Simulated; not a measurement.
# PBE/6-31G(d) (spherical functions) run of C3H6O2 (ethyl formate)

Aim: the electronic atomisation energy of C3H6O2 (ethyl formate) at PBE/6-31G* (spherical functions), from 4 runs. 

The results are computed with an electronic-structure code.

### Step 1. The structure to begin with

C3H6O2: 11 atoms, total charge 0, spin state singlet. SMILES: `CCOC=O`. The coordinates come from a PBE0-D4/def2-TZVP relaxation.

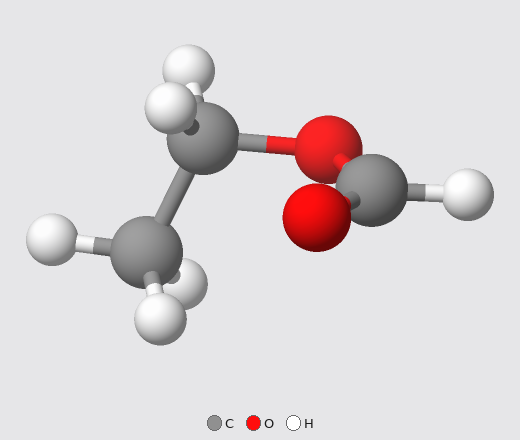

The structure, seen from a chosen angle (carbon grey, oxygen red, hydrogen white).

### Step 2. The energy at PBE/6-31G(d) (spherical functions)

in.yaml

```yaml
basis:
  gaussian: {orbitals: 6-31G_st_-spherical.json}
crystal:
  periodic: [false, false, false]
  atoms:
    - {symbol: C, position_ang: [-0.299500, -0.524900, 1.232400]}
    - {symbol: C, position_ang: [0.160800, 0.664100, 0.426200]}
    - {symbol: O, position_ang: [-0.490700, 0.711500, -0.855000]}
    - {symbol: C, position_ang: [0.057300, -0.014800, -1.824100]}
    - {symbol: O, position_ang: [1.038300, -0.694200, -1.733000]}
    - {symbol: H, position_ang: [0.156600, -0.494600, 2.224600]}
    - {symbol: H, position_ang: [-0.004700, -1.457900, 0.750600]}
    - {symbol: H, position_ang: [-1.384300, -0.515300, 1.354300]}
    - {symbol: H, position_ang: [1.240500, 0.642300, 0.270000]}
    - {symbol: H, position_ang: [-0.114700, 1.603600, 0.905800]}
    - {symbol: H, position_ang: [-0.534200, 0.107100, -2.743600]}
hamiltonian: {xc: {name: PBE}}
accuracy: high
output: {orbitals: {seedname: orbitals}}
```

The basis set 6-31G* is read from a file made from the Basis Set Exchange's data (not shown).

Started as:

```console
$ dft run in.yaml --threads 1 --pin off --max-ram 3480MiB --events-out events.jsonl --progress --plain --runs-dir runs
```

Output:

```text
Warning: RAYON_NUM_THREADS=1 ignored (pool sized by the plan → 1); use --threads N
Functional definition: PBE
  name "PBE"
  parameter kappa = 0.804
  parameter beta = 0.06672455060314922
  exchange = pbe_x(kappa = kappa, mu = beta*pi^2/3)
  correlation = pbe_c(beta = beta)
2015 factors; integrals over basis functions are off by at most 3.3e-9 eV
mean field evaluation 1: about -7285.9009 eV, gradient 6.3e1 eV
mean field evaluation 2: about -7268.4008 eV, gradient 1.1e2 eV
mean field evaluation 4: about -7294.0589 eV, gradient 9.2e0 eV
mean field evaluation 8: about -7294.2041 eV, gradient 2.9e-1 eV
mean field evaluation 16: about -7294.2043 eV, gradient 1.2e-5 eV
mean field -7294.20430000 eV, -268.0570638357 hartree, gradient 1.4e-8 eV, S^2 0.000000; 0 other end points of the search recorded, 0 dependent functions left out
reference -7294.20430222 eV, -268.0570639173 hartree; 20, 20 occupied and 62, 62 virtual orbitals, 2015 factors
Total energy: -7294.20430222 eV, -268.0570639173 hartree
```

It took 6.9 s on 1 thread of Arm Neoverse V1, shared host; peak memory 0.22 GiB.

### Step 3. The C atom

in.yaml

```yaml
crystal:
  periodic: [false, false, false]
  atoms:
    - symbol: C
      position_ang: [0.000000, 0.000000, 0.000000]
basis:
  gaussian:
    orbitals: 6-31G_st_-spherical.json
magnetization:
  spin_polarized: true
  initial_magnetization: 2
hamiltonian:
  xc: pbe
accuracy: high
```

The basis set 6-31G* is read from a file made from the Basis Set Exchange's data (not shown).

Run the same way, it converges to -37.78132 Eh (log not shown).

### Step 4. The H atom at the same level

input.yaml

```yaml
crystal:
  periodic: [false, false, false]
  atoms:
    - {symbol: H, position_ang: [0.000000, 0.000000, 0.000000]}
basis:
  gaussian:
    orbitals: "6-31G*"
magnetization:
  spin_polarized: true
  initial_magnetization: 1
hamiltonian:
  xc: {name: PBE}
accuracy: high
```

Started as:

```console
$ dft run input.yaml --threads 1 --pin off --max-ram 3480MiB --events-out events.jsonl --progress --plain --runs-dir runs
```

Output:

```text
Warning: RAYON_NUM_THREADS=1 ignored (pool sized by the plan → 1); use --threads N
[... 6 set-up lines as earlier in the session ...]
3 factors; integrals over basis functions are off by at most 5.4e-10 eV
mean field evaluation 1: about -13.5364 eV, gradient 1.8e-1 eV
mean field evaluation 2: about -13.5355 eV, gradient 2.0e-1 eV
mean field evaluation 4: about -13.5358 eV, gradient 1.1e-6 eV
mean field evaluation 8: about -13.5358 eV, gradient 8.6e-10 eV
mean field -13.53580263 eV, -0.4974315718 hartree, gradient 4.3e-9 eV, S^2 0.750000; 0 other end points of the search recorded, 0 dependent functions left out
reference -13.53580425 eV, -0.4974316312 hartree; 1, 0 occupied and 1, 2 virtual orbitals, 3 factors
Total energy: -13.53580425 eV, -0.4974316312 hartree
```

It took 0.1 s on 1 thread of Arm Neoverse V1, shared host.

### Step 5. The O atom

run.yaml

```yaml
crystal:
  periodic: [false, false, false]
  atoms:
    - {symbol: O, position_ang: [0.000000, 0.000000, 0.000000]}
basis:
  gaussian: {orbitals: 6-31G_st_-spherical.json}
accuracy: high
hamiltonian: {xc: {name: PBE}}
magnetization: {spin_polarized: true, initial_magnetization: 2}
```

The basis set 6-31G* is read from a file made from the Basis Set Exchange's data (not shown).

Started as:

```console
$ dft run run.yaml --threads 1 --pin off --max-ram 3480MiB --events-out events.jsonl --progress --plain --runs-dir runs
```

Output:

```text
Warning: RAYON_NUM_THREADS=1 ignored (pool sized by the plan → 1); use --threads N
[... 6 set-up lines as earlier in the session ...]
96 factors; integrals over basis functions are off by at most 1.3e-9 eV
mean field evaluation 1: about -2039.9125 eV, gradient 7.0e0 eV
mean field evaluation 2: about -2039.9733 eV, gradient 5.8e0 eV
mean field evaluation 4: about -2040.1036 eV, gradient 4.3e-3 eV
mean field evaluation 8: about -2040.1033 eV, gradient 7.5e-5 eV
mean field evaluation 16: about -2040.1032 eV, gradient 9.5e-2 eV
mean field evaluation 32: about -2040.1024 eV, gradient 9.4e-2 eV
mean field -2040.10325934 eV, -74.9724119490 hartree, gradient 2.2e-9 eV, S^2 2.001820; 6 other end points of the search recorded, 0 dependent functions left out
reference -2040.10325994 eV, -74.9724119710 hartree; 5, 3 occupied and 9, 11 virtual orbitals, 96 factors
Total energy: -2040.10325994 eV, -74.9724119710 hartree
```

Run time: 0.87 s. Hardware: 1 thread of Arm Neoverse V1, shared host.

### Step 6. Outcome

At PBE/6-31G* (spherical functions):

| quantity | value |
| --- | --- |
| molecule: total energy | -268.05706 Eh |
| molecule: HOMO energy | -6.17 eV |
| molecule: LUMO energy | -0.54 eV |
| molecule: HOMO–LUMO gap | 5.62 eV |
| C atom: total energy | -37.78132 Eh |
| C atom: ⟨S²⟩ | 2.001 |
| H atom: total energy | -0.49743 Eh |
| H atom: ⟨S²⟩ | 0.750 |
| O atom: total energy | -74.97241 Eh |
| O atom: ⟨S²⟩ | 2.002 |
| electronic atomisation energy | 48.537 eV |

What this shows: Taking the molecule apart into free atoms costs 48.54 eV (1119 kcal/mol), before zero-point energy and without spin-orbit coupling.
